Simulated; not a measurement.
**GeH4ClOF: geometry relaxation**

GeH4ClOF, computed with RKS BHLYP-D4/def2-SVP.

The input holds or restrains some coordinates. It belongs to a series of runs on one base structure; here: pulled along the bonds that form and break, towards end B.

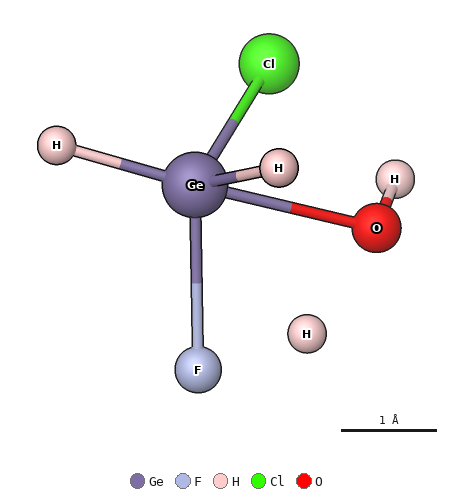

Figure 1. The structure as given in the input (ball-and-stick view, seen at a tilt). Sticks mark near contacts.

**Input**
```yaml
crystal:
  periodic: [false, false, false]
  atoms:
    - { symbol: Ge, position_ang: [0.0, 0.0, 0.0] }
    - { symbol: F, position_ang: [0.0, 0.0, 2.03] }
    - { symbol: H, position_ang: [1.4616, 0.0, -0.5162] }
    - { symbol: H, position_ang: [-0.73, 1.2648, -0.5162] }
    - { symbol: Cl, position_ang: [-1.0456, -1.8115, -0.7393] }
    - { symbol: O, position_ang: [0.7702, -1.8071, 0.6527] }
    - { symbol: H, position_ang: [0.1354, -2.5529, 0.4061] }
    - { symbol: H, position_ang: [0.4666, -1.0946, 1.7453] }
basis:
  gaussian: { orbitals: def2-SVP }
hamiltonian:
  xc: { name: BHLYP }
  dispersion: d4
relax:
  f_tol: 0.15
  max_steps: 25
  restrain:
    - { distance: [0, 5], at: 1.77, k: 30.0 }
    - { distance: [7, 1], at: 0.92, k: 30.0 }
    - { distance: [0, 1], at: 2.88, k: 30.0 }
    - { distance: [7, 5], at: 2.21, k: 30.0 }
```

Launched with:
```bash
dft run input.yaml --threads 2 --pin off --max-ram 3072MiB --backend cpu --events-out ev --progress --plain --runs-dir out
```

**Log**
```
The last accepted step is kept in [file] (removed where the run ends without a failure and the disk answers)
Engine: dft, aarch64-unknown-linux-gnu
Functional definition: BHLYP
  parameter a = 0.5
  exchange = (1 - a)*b88_x + a*exact_x
  correlation = lyp_c
1014 factors; integrals over basis functions are off by at most 3.1e-4 eV
mean field evaluation 1: about -73846.1222 eV, gradient 5.0e1 eV
mean field evaluation 2: about -73842.9912 eV, gradient 6.6e1 eV
mean field evaluation 4: about -73850.6451 eV, gradient 3.0e0 eV
mean field evaluation 8: about -73850.6928 eV, gradient 1.2e-1 eV
mean field evaluation 16: about -73850.6928 eV, gradient 5.1e-5 eV
mean field -73850.69284499 eV, -2713.9629042558 hartree, gradient 5.1e-5 eV, S^2 0.000000; 0 other end points of the search recorded, 0 dependent functions left out
the calculation of the forces begins
reference -73850.69299576 eV, -2713.9629097967 hartree; 35, 35 occupied and 63, 63 virtual orbitals, 1014 factors
relax step   1: F+E_penalty+E_count = -73850.89527442 eV  Δ(F+E_penalty+E_count) = +0.000e0 eV  max|allowed force component| = 5.131e0 eV/Å  E_restraint = 24.94187231 eV  max|allowed force component, restraints' pulls added| = 2.314e1 eV/Å  Δτ_max = 0.0000 Å  (28 SCF iters, accepted)
  distance Ge 0 - O 5 = 2.0700 Å
  distance H 7 - F 1 = 1.2235 Å
  distance Ge 0 - F 1 = 2.0300 Å
  distance H 7 - O 5 = 1.3393 Å
these checks for a lower state are left out or cut short: starts, cluster_reference, orbital_swaps, neighbouring_geometries, increment
1014 factors; integrals over basis functions are off by at most 3.6e-4 eV
mean field -73850.83862266 eV, -2713.9682614865 hartree, gradient 1.7e-5 eV, S^2 0.000000; 0 other end points of the search recorded, 0 dependent functions left out
[... from here on the field's lines of each further geometry are left out, up to the last ...]
relax step   2: F+E_penalty+E_count = -73851.03837788 eV  Δ(F+E_penalty+E_count) = -1.431e-1 eV  max|allowed force component| = 3.824e0 eV/Å  E_restraint = 10.41912608 eV  max|allowed force component, restraints' pulls added| = 1.582e1 eV/Å  Δτ_max = 0.1947 Å  (38 SCF iters, accepted)
relax step   3: F+E_penalty+E_count = -73851.39078622 eV  Δ(F+E_penalty+E_count) = -3.524e-1 eV  max|allowed force component| = 3.857e0 eV/Å  E_restraint = 2.72915401 eV  max|allowed force component, restraints' pulls added| = 8.205e0 eV/Å  Δτ_max = 0.1948 Å  (37 SCF iters, accepted)
relax step   4: F+E_penalty+E_count = -73852.30878144 eV  Δ(F+E_penalty+E_count) = -9.180e-1 eV  max|allowed force component| = 2.004e0 eV/Å  E_restraint = 0.17361306 eV  max|allowed force component, restraints' pulls added| = 1.663e0 eV/Å  Δτ_max = 0.1949 Å  (32 SCF iters, accepted)
relax step   5: F+E_penalty+E_count = -73853.16896674 eV  Δ(F+E_penalty+E_count) = -8.602e-1 eV  max|allowed force component| = 1.165e0 eV/Å  E_restraint = 0.02909497 eV  max|allowed force component, restraints' pulls added| = 1.620e0 eV/Å  Δτ_max = 0.1946 Å  (30 SCF iters, accepted)
relax step   6: F+E_penalty+E_count = -73853.65967583 eV  Δ(F+E_penalty+E_count) = -4.907e-1 eV  max|allowed force component| = 8.488e-1 eV/Å  E_restraint = 0.00765272 eV  max|allowed force component, restraints' pulls added| = 1.112e0 eV/Å  Δτ_max = 0.1950 Å  (30 SCF iters, accepted)
relax step   7: F+E_penalty+E_count = -73854.01125544 eV  Δ(F+E_penalty+E_count) = -3.516e-1 eV  max|allowed force component| = 7.720e-1 eV/Å  E_restraint = 0.00639041 eV  max|allowed force component, restraints' pulls added| = 6.198e-1 eV/Å  Δτ_max = 0.1949 Å  (29 SCF iters, accepted)
relax step   8: F+E_penalty+E_count = -73854.20240187 eV  Δ(F+E_penalty+E_count) = -1.911e-1 eV  max|allowed force component| = 4.417e-1 eV/Å  E_restraint = 0.00491077 eV  max|allowed force component, restraints' pulls added| = 3.258e-1 eV/Å  Δτ_max = 0.1989 Å  (30 SCF iters, accepted)
relax step   9: F+E_penalty+E_count = -73854.27111142 eV  Δ(F+E_penalty+E_count) = -6.871e-2 eV  max|allowed force component| = 5.825e-1 eV/Å  E_restraint = 0.00360548 eV  max|allowed force component, restraints' pulls added| = 2.792e-1 eV/Å  Δτ_max = 0.1989 Å  (30 SCF iters, accepted)
relax step  10: F+E_penalty+E_count = -73854.31341235 eV  Δ(F+E_penalty+E_count) = -4.230e-2 eV  max|allowed force component| = 9.532e-1 eV/Å  E_restraint = 0.01678556 eV  max|allowed force component, restraints' pulls added| = 1.679e0 eV/Å  Δτ_max = 0.1990 Å  (29 SCF iters, accepted)
relax step  11: F+E_penalty+E_count = -73854.38839624 eV  Δ(F+E_penalty+E_count) = -7.498e-2 eV  max|allowed force component| = 2.819e-1 eV/Å  E_restraint = 0.00140917 eV  max|allowed force component, restraints' pulls added| = 2.336e-1 eV/Å  Δτ_max = 0.2000 Å  (29 SCF iters, accepted)
the calculation of the forces begins
reference -73854.24078533 eV, -2714.0932886586 hartree; 35, 35 occupied and 63, 63 virtual orbitals, 1014 factors
relax step  12: F+E_penalty+E_count = -73854.42599671 eV  Δ(F+E_penalty+E_count) = -3.760e-2 eV  max|allowed force component| = 2.400e-1 eV/Å  E_restraint = 0.00144142 eV  max|allowed force component, restraints' pulls added| = 7.777e-2 eV/Å  Δτ_max = 0.2000 Å  (29 SCF iters, accepted)
```

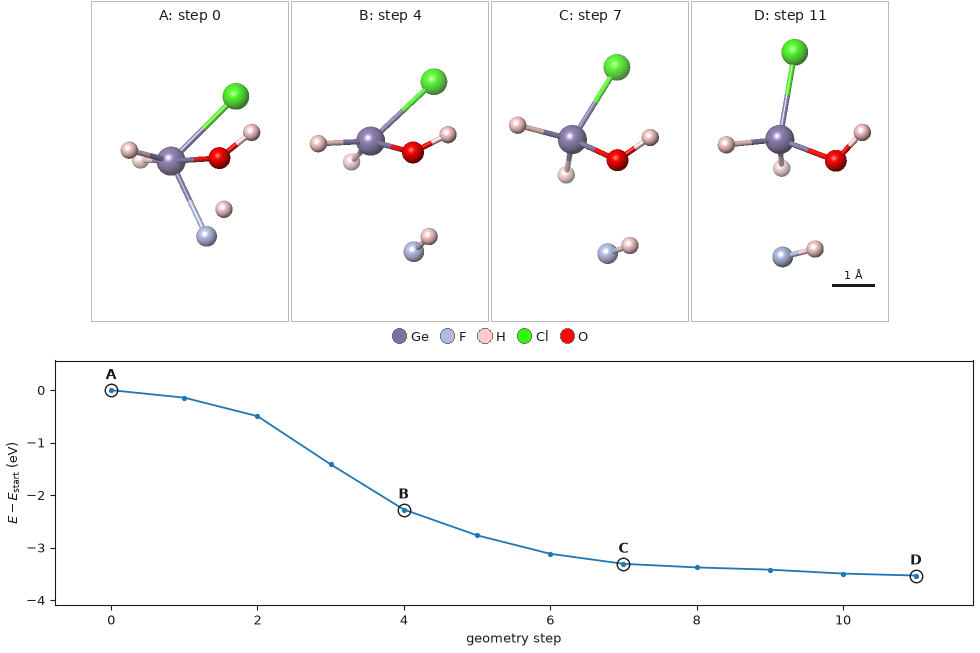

Figure 2. Frames of the restrained relaxation (ball-and-stick view, seen at a tilt) above the curves, on which the letters mark them (the first geometry is step 0 here and step 1 in the log).

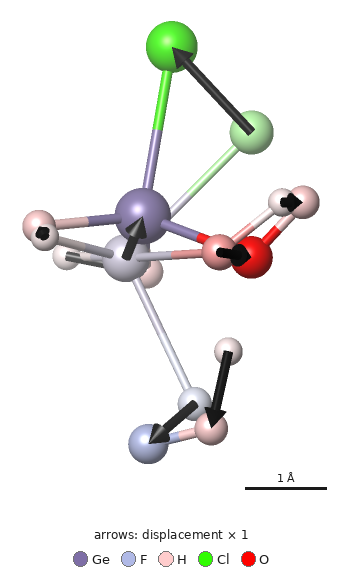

Figure 3. Start (faint) and end (solid) with the displacements as black arrows, at true length (ball-and-stick view, seen at a tilt). The two geometries are laid on each other by the best rigid fit. The energy falls by 3.531 eV in 11 geometry steps. The largest force component goes from 5.1 to 0.24 eV/Å. The largest move after the best rigid fit is that of Cl5, 1.47 Å. By element the largest moves are Cl 1.47 Å, H 1.05 Å, F 0.87 Å, Ge 0.61 Å, O 0.60 Å. Among the contacts that change: Ge1–F2 2.030 → 2.879 Å, F2–H8 1.223 → 0.920 Å, Ge1–O6 2.070 → 1.771 Å, O6–H7 1.010 → 0.956 Å. New bonds form: F2–H8 (1.22 → 0.92 Å). Bonds break: Ge1–F2 (2.03 → 2.88 Å). Among the angles that change: H4–Ge1–O6 173.4° → 110.6°, Cl5–Ge1–O6 64.4° → 104.2°, H3–Ge1–O6 75.8° → 109.4°. (Atoms are counted from 1 in the order of the input.)

```
  distance Ge 0 - O 5 = 1.7713 Å
  distance H 7 - F 1 = 0.9196 Å
  distance Ge 0 - F 1 = 2.8788 Å
  distance H 7 - O 5 = 2.2004 Å
1014 factors; integrals over basis functions are off by at most 4.3e-4 eV
mean field -73854.24063624 eV, -2714.0932831794 hartree, gradient 1.6e-5 eV, S^2 0.000000; 1 other end points of the search recorded, 0 dependent functions left out
the calculation of the forces begins
reference -73854.24078533 eV, -2714.0932886586 hartree; 35, 35 occupied and 63, 63 virtual orbitals, 1014 factors
Total energy: -73854.42614580 eV, -2714.1001005303 hartree
Atom 0 at    -0.032068    -0.498446    -0.338827 Å, force     0.039508     0.073649     0.039853 eV/Å
Atom 1 at     0.683742     0.408870     2.297773 Å, force     0.013921    -0.048500    -0.002422 eV/Å
Atom 2 at     1.269455     0.197999    -0.695929 Å, force    -0.017013     0.004734    -0.011117 eV/Å
Atom 3 at    -1.147651     0.383219     0.189802 Å, force    -0.032370    -0.017556    -0.041413 eV/Å
Atom 4 at    -0.767778    -1.488305    -2.122700 Å, force     0.000527     0.003114    -0.015464 eV/Å
Atom 5 at     0.300809    -1.825016     0.786800 Å, force     0.018171     0.067420     0.239956 eV/Å
Atom 6 at     0.068812    -2.689919     0.452044 Å, force     0.010143     0.043712     0.018693 eV/Å
Atom 7 at     0.682878    -0.489702     2.493437 Å, force    -0.032886    -0.126574    -0.228087 eV/Å
Dipole moment:     0.020274    -0.200915     0.171406 e Å
```

**Trajectory as extended XYZ (Å, eV, eV/Å), 12 frames, from step=1 to step=12**
```
8
Properties=species:S:1:pos:R:3:forces:R:3 step=1 energy=-73850.89527
Ge    0.0000    0.0000    0.0000    1.6568  -2.1007  -0.4757
F     0.0000    0.0000    2.0300    0.1537  -0.3308  -1.8922
H     1.4616    0.0000   -0.5162   -0.4646   0.8486   0.0890
H    -0.7300    1.2648   -0.5162   -0.4482  -0.2723   0.8957
Cl   -1.0456   -1.8115   -0.7393   -4.4808   1.3012  -3.4752
O     0.7702   -1.8071    0.6527    1.1519   0.4640   5.1312
H     0.1354   -2.5529    0.4061    1.9921   1.7376   1.5445
H     0.4666   -1.0946    1.7453    0.4390  -1.6476  -1.8173
8
Properties=species:S:1:pos:R:3:forces:R:3 step=2 energy=-73851.03838
Ge    0.0454   -0.1012   -0.1544    0.6249  -1.9326   0.0697
F     0.0113   -0.0250    2.1917    1.0849  -2.5754  -1.8011
H     1.4774    0.0139   -0.5278    0.6832   0.8809  -0.6213
H    -0.7319    1.2471   -0.5002   -0.0352  -0.9358   0.9815
Cl   -1.1257   -1.8073   -0.8060   -3.8237   0.7969  -3.0104
O     0.8077   -1.8054    0.5431    0.5011   0.6607   3.5660
H     0.1518   -2.5375    0.4155    1.5946   1.3350   0.7471
H     0.4221   -0.9858    1.9005   -0.6297   1.7703   0.0685
8
Properties=species:S:1:pos:R:3:forces:R:3 step=3 energy=-73851.39079
Ge    0.0798   -0.1921   -0.2751    0.1631  -1.0187   0.3628
F     0.0256   -0.0596    2.3179   -0.3177   0.6106  -0.2611
H     1.4971    0.0276   -0.5442    1.2742   0.9725  -1.0091
H    -0.7276    1.2246   -0.4833    0.2824  -1.4709   0.8840
Cl   -1.1824   -1.8023   -0.8501   -3.8565   0.2078  -2.9382
O     0.8278   -1.8041    0.4296    0.7799   0.7892   2.8466
H     0.1694   -2.5238    0.4188    1.0827   0.8597   0.3677
H     0.3684   -0.8715    2.0488    0.5919  -0.9502  -0.2528
8
Properties=species:S:1:pos:R:3:forces:R:3 step=4 energy=-73852.30878
Ge    0.1237   -0.2992   -0.3682   -0.0773   0.1448   0.2177
F     0.0031   -0.0181    2.4377   -0.3070   0.5650  -0.1566
H     1.5439    0.0723   -0.6093    0.7237   0.7121  -1.1011
H    -0.7064    1.1307   -0.4375    0.3929  -1.5873   0.7121
Cl   -1.3319   -1.7818   -0.9734   -1.6391   0.2842  -1.5693
O     0.8667   -1.7841    0.3774   -0.1725   0.3327   2.0040
H     0.2077   -2.4909    0.4196    0.5525   0.3592   0.1115
H     0.3514   -0.8302    2.2163    0.5267  -0.8107  -0.2182
8
Properties=species:S:1:pos:R:3:forces:R:3 step=5 energy=-73853.16897
Ge    0.1755   -0.3522   -0.4034   -0.2573   0.1700   0.0725
F    -0.0268    0.0217    2.4405    0.3973  -0.8661  -0.1971
H     1.5747    0.1312   -0.7732   -0.0176   0.0497  -0.8484
H    -0.6979    0.9753   -0.3351    0.3564  -0.9347   0.6641
Cl   -1.4167   -1.7031   -1.1299   -0.0694   0.3282  -0.8373
O     0.8545   -1.7626    0.4686   -0.2727   0.4193   1.1652
H     0.2261   -2.4874    0.4244    0.1119   0.1022   0.1196
H     0.3688   -0.8242    2.3706   -0.2486   0.7315  -0.1385
8
Properties=species:S:1:pos:R:3:forces:R:3 step=6 energy=-73853.65968
Ge    0.1940   -0.3757   -0.4095   -0.0893   0.0943  -0.3575
F    -0.0508    0.0350    2.4349    0.3388  -0.6403   0.0797
H     1.5552    0.1157   -0.9667   -0.4932  -0.2207  -0.4677
H    -0.6755    0.8884   -0.1753    0.2729  -0.5398   0.5547
Cl   -1.3969   -1.6570   -1.2834    0.3852   0.3714  -0.4731
O     0.8391   -1.7364    0.5380   -0.2912   0.2705   0.8488
H     0.2278   -2.4731    0.4610    0.1099   0.0789   0.1047
H     0.3653   -0.7982    2.4634   -0.2331   0.5856  -0.2896
8
Properties=species:S:1:pos:R:3:forces:R:3 step=7 energy=-73854.01126
Ge    0.1943   -0.3965   -0.4030    0.0852   0.0893  -0.7720
F    -0.0532    0.0675    2.4384    0.0591  -0.0767   0.2240
H     1.4879    0.0676   -1.1388   -0.6198  -0.2359  -0.0600
H    -0.6421    0.8216    0.0048    0.2026  -0.3575   0.3486
Cl   -1.3340   -1.6113   -1.4412    0.4153   0.3442  -0.1657
O     0.8239   -1.7181    0.5987   -0.2834   0.2036   0.6291
H     0.2398   -2.4711    0.4926    0.1072  -0.0195   0.0894
H     0.3416   -0.7610    2.5110    0.0337   0.0525  -0.2934
8
Properties=species:S:1:pos:R:3:forces:R:3 step=8 energy=-73854.20240
Ge    0.1840   -0.4199   -0.4094   -0.1942  -0.1075  -0.4417
F     0.0294    0.1577    2.4220    0.0702  -0.0617   0.3923
H     1.4099    0.0392   -1.2015   -0.1684  -0.0596  -0.0355
H    -0.6526    0.7130    0.1526    0.1212  -0.0939   0.1312
Cl   -1.2617   -1.5360   -1.6105    0.2069   0.1109  -0.1296
O     0.7594   -1.7156    0.6545   -0.2866  -0.1941   0.3910
H     0.2738   -2.5332    0.4978    0.2114   0.3258   0.0392
H     0.3161   -0.7066    2.5570    0.0396   0.0803  -0.3469
8
Properties=species:S:1:pos:R:3:forces:R:3 step=9 energy=-73854.27111
Ge    0.1435   -0.4598   -0.3813   -0.0469   0.0370  -0.5825
F     0.1466    0.2683    2.4178    0.1170  -0.0300   0.3615
H     1.3527    0.0476   -1.1586   -0.0109   0.0074   0.0825
H    -0.7045    0.6062    0.2671   -0.0606  -0.0306   0.0037
Cl   -1.1637   -1.4985   -1.7794    0.0697   0.0183   0.0134
O     0.6918   -1.7635    0.6848   -0.0726   0.3205   0.4194
H     0.2471   -2.5794    0.4783   -0.0574  -0.2792  -0.0222
H     0.3447   -0.6221    2.5338    0.0617  -0.0434  -0.2759
8
Properties=species:S:1:pos:R:3:forces:R:3 step=10 energy=-73854.31341
Ge    0.1012   -0.4775   -0.3820   -0.1906  -0.0258  -0.3114
F     0.3297    0.3441    2.3991    0.1592  -0.9532   0.4348
H     1.3377    0.0795   -1.0713    0.0139   0.0270   0.0878
H    -0.8196    0.5174    0.2880   -0.0456  -0.0048  -0.1012
Cl   -1.0767   -1.4928   -1.9200    0.1585   0.0720   0.1721
O     0.5786   -1.7752    0.7290   -0.2917  -0.2613   0.0534
H     0.2215   -2.6229    0.4450    0.1935   0.2519   0.1541
H     0.3858   -0.5740    2.5746    0.0028   0.8941  -0.4895
8
Properties=species:S:1:pos:R:3:forces:R:3 step=11 energy=-73854.38840
Ge    0.0383   -0.4889   -0.3579   -0.1043  -0.0781  -0.0963
F     0.5084    0.3831    2.3545    0.0738  -0.1271   0.1005
H     1.3115    0.1444   -0.8840    0.0629   0.0370   0.0306
H    -0.9835    0.4506    0.2447   -0.0613  -0.0125  -0.0249
Cl   -0.9325   -1.4937   -2.0263    0.0599   0.0322   0.0473
O     0.4484   -1.8126    0.7507   -0.0642   0.1508   0.2061
H     0.1416   -2.6644    0.4438    0.0193   0.0016   0.0185
H     0.5259   -0.5198    2.5369    0.0139  -0.0040  -0.2819
8
Properties=species:S:1:pos:R:3:forces:R:3 step=12 energy=-73854.42600
Ge   -0.0321   -0.4984   -0.3388    0.0395   0.0736   0.0399
F     0.6837    0.4089    2.2978    0.0139  -0.0485  -0.0024
H     1.2695    0.1980   -0.6959   -0.0170   0.0047  -0.0111
H    -1.1477    0.3832    0.1898   -0.0324  -0.0176  -0.0414
Cl   -0.7678   -1.4883   -2.1227    0.0005   0.0031  -0.0155
O     0.3008   -1.8250    0.7868    0.0182   0.0674   0.2400
H     0.0688   -2.6899    0.4520    0.0101   0.0437   0.0187
H     0.6829   -0.4897    2.4934   -0.0329  -0.1266  -0.2281
```

**Key numbers**

| quantity | value |
| --- | --- |
| outcome | converged under the restraints of the input |
| total energy | −73854.4261 eV |
| mean-field energy | −73854.2408 eV |
| largest force (length of the vector) at the end, held atoms and coordinates included | 0.263 eV/Å |
| hardware | 2 threads of Arm Neoverse N1, 24 GiB of memory available, shared host |
| wall time | 58 s (CPU time 1.8 min) |
| peak memory | 0.22 GiB |
